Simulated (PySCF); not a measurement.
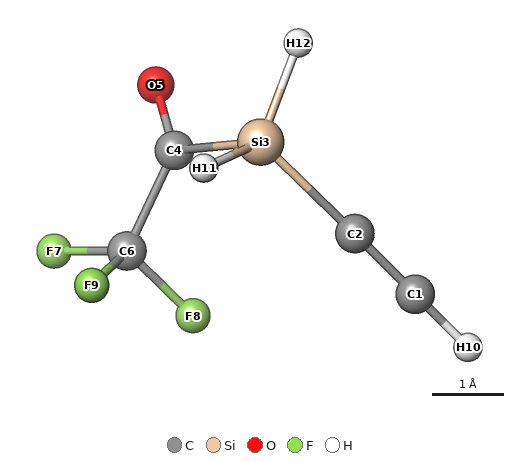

*The input geometry (ball-and-stick view, seen at a tilt; atoms are numbered from 1 in the order of the input).*

Bond lengths as drawn: C–C 1.24 to 1.59 Å, C–F 1.37 to 1.39 Å, C–H 1.08 Å, C–O 1.24 Å, C–Si 1.90 to 1.99 Å and H–Si 1.50 to 1.51 Å.

**C4H3F3OSi: excited-state calculation**

The run: excited-state calculation of C4H3F3OSi, SMILES C#C[SiH2]C(=O)C(F)(F)F. Method and program: TDA PBE0/def2-SVPD, vertical, gas phase, core orbitals frozen in the response (PySCF 2.14.0).

Some settings of this run were made unusual or wrong on purpose. The geometry comes from this level: GFN2-xTB, altered.

**Input**
```
{"job": {"kind": "uv", "xc": "PBE0", "basis": "def2-SVPD", "nstates": 3, "ntriplets": 5, "tda": true, "scf": {"conv": 1e-15, "max_cycle": 95}}, "charge": 0, "multiplicity": 1}
C      2.598992    -0.202792    -1.110272
C      1.847522     0.074265    -0.164161
Si     0.667702     0.484933     1.265538
C     -1.042972     0.939052     0.357638
O     -1.634263     2.019930     0.446613
C     -1.658611    -0.223168    -0.541644
F     -2.952901    -0.003068    -0.941651
F     -0.898642    -0.414328    -1.681444
F     -1.641531    -1.423835     0.151340
H      3.254496    -0.444322    -1.939052
H      0.399642    -0.721941     2.125294
H      1.061798     1.732228     2.004995
```

The first line tells a small driver script what to run in PySCF; the rest is the geometry in Å.

Run as:
```bash
OMP_NUM_THREADS=1 python <driver script> task.json out
```

**The program's output**
```
final grid: 118896 points
cycle   1  E = -816.9816618291  dE =  9.705e-01  |g| = 1.163e+00  |ddm| = 5.612e+00
cycle   2  E = -815.9416236040  dE =  1.040e+00  |g| = 2.625e+00  |ddm| = 3.564e+00
cycle   3  E = -817.2353064357  dE = -1.294e+00  |g| = 3.142e-01  |ddm| = 2.572e+00
cycle   4  E = -817.2497003435  dE = -1.439e-02  |g| = 1.775e-01  |ddm| = 4.275e-01
cycle   5  E = -817.2551710805  dE = -5.471e-03  |g| = 5.065e-02  |ddm| = 1.749e-01
cycle   6  E = -817.2557618061  dE = -5.907e-04  |g| = 1.913e-02  |ddm| = 7.271e-02
cycle   7  E = -817.2558491206  dE = -8.731e-05  |g| = 5.127e-03  |ddm| = 2.241e-02
cycle   8  E = -817.2558547549  dE = -5.634e-06  |g| = 1.065e-03  |ddm| = 6.636e-03
cycle   9  E = -817.2558550035  dE = -2.485e-07  |g| = 2.610e-04  |ddm| = 1.856e-03
cycle  10  E = -817.2558550167  dE = -1.319e-08  |g| = 8.839e-05  |ddm| = 3.446e-04
cycle  11  E = -817.2558550179  dE = -1.244e-09  |g| = 2.947e-05  |ddm| = 1.135e-04
cycle  12  E = -817.2558550181  dE = -1.730e-10  |g| = 7.724e-06  |ddm| = 4.249e-05
cycle  13  E = -817.2558550181  dE = -1.319e-11  |g| = 3.091e-06  |ddm| = 1.083e-05
cycle  14  E = -817.2558550181  dE = -3.183e-12  |g| = 7.006e-07  |ddm| = 4.524e-06
cycle  15  E = -817.2558550181  dE =  1.364e-12  |g| = 4.980e-07  |ddm| = 1.197e-06
cycle  16  E = -817.2558550181  dE =  2.728e-12  |g| = 3.263e-07  |ddm| = 7.377e-07
cycle  17  E = -817.2558550181  dE = -3.411e-12  |g| = 6.050e-08  |ddm| = 3.635e-07
cycle  18  E = -817.2558550181  dE =  9.095e-13  |g| = 2.003e-08  |ddm| = 1.176e-07
cycle  19  E = -817.2558550181  dE =  1.592e-12  |g| = 1.661e-08  |ddm| = 2.241e-08
cycle  20  E = -817.2558550181  dE = -9.095e-13  |g| = 1.197e-08  |ddm| = 1.396e-08
cycle  21  E = -817.2558550181  dE =  1.364e-12  |g| = 9.925e-09  |ddm| = 9.037e-09
cycle  22  E = -817.2558550181  dE = -3.183e-12  |g| = 8.936e-09  |ddm| = 1.228e-08
cycle  23  E = -817.2558550181  dE =  1.819e-12  |g| = 4.457e-09  |ddm| = 7.384e-09
cycle  24  E = -817.2558550181  dE = -4.547e-13  |g| = 5.339e-09  |ddm| = 4.236e-09
cycle  25  E = -817.2558550181  dE = -2.274e-13  |g| = 7.048e-09  |ddm| = 7.222e-09
cycle  26  E = -817.2558550181  dE = -2.501e-12  |g| = 1.183e-08  |ddm| = 1.235e-08
cycle  27  E = -817.2558550181  dE =  2.274e-12  |g| = 5.877e-09  |ddm| = 6.030e-09
cycle  28  E = -817.2558550181  dE =  1.819e-12  |g| = 2.364e-09  |ddm| = 4.451e-09
cycle  29  E = -817.2558550181  dE = -2.046e-12  |g| = 2.600e-09  |ddm| = 3.003e-09
cycle  30  E = -817.2558550181  dE =  2.274e-13  |g| = 3.900e-09  |ddm| = 2.234e-09
cycle  31  E = -817.2558550181  dE =  2.274e-12  |g| = 4.607e-09  |ddm| = 1.691e-09
cycle  32  E = -817.2558550181  dE = -4.547e-13  |g| = 3.110e-09  |ddm| = 1.656e-09
cycle  33  E = -817.2558550181  dE = -2.274e-13  |g| = 2.046e-09  |ddm| = 1.705e-09
cycle  34  E = -817.2558550181  dE = -1.137e-12  |g| = 1.855e-09  |ddm| = 2.171e-09
cycle  35  E = -817.2558550181  dE =  1.819e-12  |g| = 2.965e-09  |ddm| = 2.474e-09
cycle  36  E = -817.2558550181  dE = -1.137e-12  |g| = 3.277e-09  |ddm| = 9.329e-10
cycle  37  E = -817.2558550181  dE = -1.364e-12  |g| = 2.437e-09  |ddm| = 8.918e-10
cycle  38  E = -817.2558550181  dE =  1.364e-12  |g| = 1.255e-09  |ddm| = 1.063e-09
cycle  39  E = -817.2558550181  dE =  6.821e-13  |g| = 7.063e-10  |ddm| = 1.097e-09
cycle  40  E = -817.2558550181  dE = -2.274e-13  |g| = 1.554e-09  |ddm| = 9.724e-10
cycle  41  E = -817.2558550181  dE = -1.592e-12  |g| = 1.885e-09  |ddm| = 4.291e-10
cycle  42  E = -817.2558550181  dE =  1.364e-12  |g| = 1.705e-09  |ddm| = 4.114e-10
cycle  43  E = -817.2558550181  dE = -1.364e-12  |g| = 1.241e-09  |ddm| = 5.879e-10
cycle  44  E = -817.2558550181  dE =  1.137e-12  |g| = 4.713e-10  |ddm| = 9.173e-10
cycle  45  E = -817.2558550181  dE =  6.821e-13  |g| = 9.736e-10  |ddm| = 7.216e-10
cycle  46  E = -817.2558550181  dE = -1.364e-12  |g| = 1.321e-09  |ddm| = 3.424e-10
cycle  47  E = -817.2558550181  dE =  4.547e-13  |g| = 1.227e-09  |ddm| = 1.644e-10
cycle  48  E = -817.2558550181  dE =  0.000e+00  |g| = 7.930e-10  |ddm| = 3.760e-10
converged SCF energy = -817.2558550181

Static polarisability (au): isotropic 80.939, principal 67.256 76.533 99.028

Singlet excitations
state   eV       nm        f      main configurations
  1   3.2707    379.1   0.00295   H->L 0.90, H-2->L 0.08
  2   4.8696    254.6   0.00084   H-1->L 0.97
  3   5.0880    243.7   0.01375   H-2->L 0.88, H->L 0.08

Triplet excitations (Tamm-Dancoff, eV): 2.5071 4.4215 4.6974 4.8658 5.1102
```

**Outcome**

- outcome: converged
- total energy: −817.255855 hartree
- HOMO: −8.08 eV
- LUMO: −2.78 eV
- dipole moment: 3.05 D
- mean polarisability: 80.94 a.u.
- lowest singlet excitation: 3.27 eV
- hardware: 1 CPU thread, shared host
- wall time: 79 s
- peak memory: 0.91 GiB

**Diagnosis**

Some settings of this run were drawn to be unusual or wrong. It converged; results that depend on the unusual settings are not reference values.

Hardware: one thread of Arm Neoverse V2. The machine was shared with other jobs.
